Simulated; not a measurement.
**CH2FNaO (charge +1, doublet): density, localisation and related maps**

```xyz
6

C    -1.0426   -2.3575    0.4536
F     1.4492    2.3209   -0.9503
Na    0.3675    0.6587   -0.1171
O    -0.6732   -1.2323    0.5013
H    -1.6798   -2.8625    1.2167
H     1.9175    3.0348   -1.3146
```

Geometry: B3LYP-D3(BJ)/6-311G**.

Theory: isolated molecule in a Gaussian basis; Kohn-Sham density functional theory, functional PBE0.

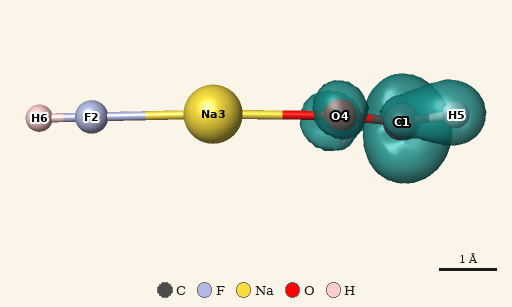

Figure 1. Isosurfaces of the spin density (α minus β) at +0.05 (teal) and −0.05 e/Å³ (pink), seen from one side.

**Where is the unpaired spin?**

The unpaired spin (1 electron) lies mostly on C1 (about 0.6), O4 (about 0.2) and H5 (about 0.1), in electrons by Hirshfeld's partition.

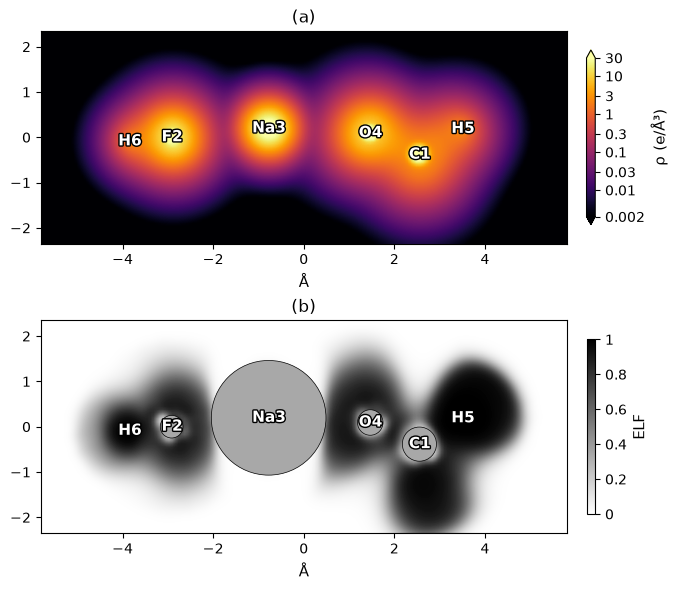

Figure 2. (a) electron density; (b) ELF on the molecular plane. Grey discs cover the atomic cores in the ELF map.

**Interpret the plot.**

Atoms in the plane: C, F, Na, O and H.
C–O (1.19 Å): the density is about 3.6 e/Å³ at the midpoint; the ELF peaks at about 0.85 between the atoms; a multiple bond.
Na–F (2.15 Å): ρ at the midpoint is about 0.17 e/Å³; the ELF is about 0.05 at the midpoint; an ionic contact with no shared pair.
Na–O (2.25 Å): ρ is about 0.18 e/Å³ halfway; the ELF peaks at about 0.90 in the valence shell of O, 0.6 Å from its nucleus, and is about 0.10 at the midpoint: a largely ionic contact.
F–H (0.93 Å): ρ at the midpoint is about 4.7 e/Å³; the ELF climbs to about 1 towards the hydrogen, as it does in any bond to H (an ordinary covalent bond to hydrogen).
C–H (1.12 Å): the density is about 2 e/Å³ at the midpoint; the ELF climbs to about 1 towards the hydrogen (an ordinary covalent bond to hydrogen).
The ELF also peaks beside C1, away from the bonds: non-bonding electrons, paired or unpaired.

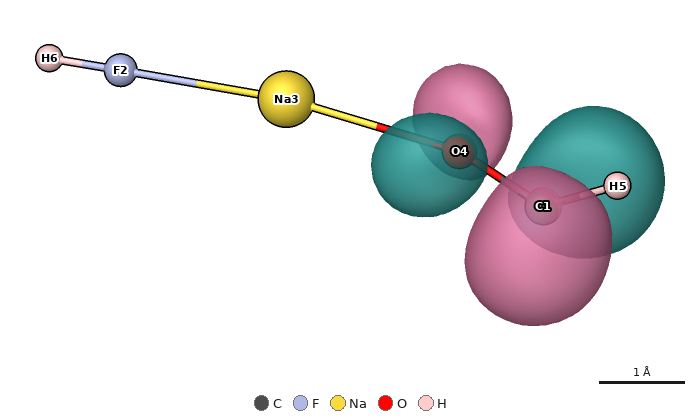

Figure 3. The LUMO (α) at ±0.15 Å⁻³ᐟ² (teal and pink are the two phases), seen at a tilt.

**Describe this orbital and give its energy.**

It lies mainly on C1 (about 60 %), O4 (about 30 %) and H5 (about 10 %); it changes sign across the molecular plane (π type); π-antibonding (a node) across C1–O4. Its energy is −6.01 eV.

Cost: the run behind this (6 atoms in its input) took 6.3 s (wall time) on 2 threads of Arm Neoverse V1. The command was `dft run input.yaml --threads 2 --pin off --max-ram 4350MiB --events-out events.jsonl --progress --plain --runs-dir runs`. The host was shared, so the time is rough. The program was a development build.
